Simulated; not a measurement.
# Electron transmission: BN in line between two Rh chains

The transmission of BN in line between two Rh chains, at zero bias (PBE). The grey steps count the channels that the perfect lead has open at each energy, the most that could pass. Both spins are treated alike.

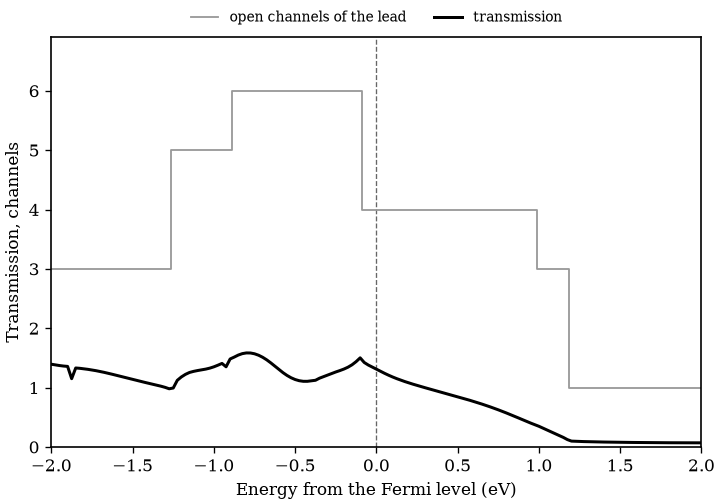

At the Fermi level the lead offers four channels for each spin, of which 1.31 get through. That makes a conductance of 1.31 G₀ (G₀ = 2e²/h). The leads are straight, evenly spaced chains, which a free chain of such atoms needn't be. Between the leads the chain isn't straight: an atom stands 0.8 Å off the axis.

Unless a measurement is named, the values are calculated.

Measured cost: 68 s on 4 threads of Intel Xeon 6975P-C (Granite Rapids), shared host (SCF and transmission, PBE, BRh16N, 18 atoms, k-mesh 1×1×2, cutoff 420 eV).
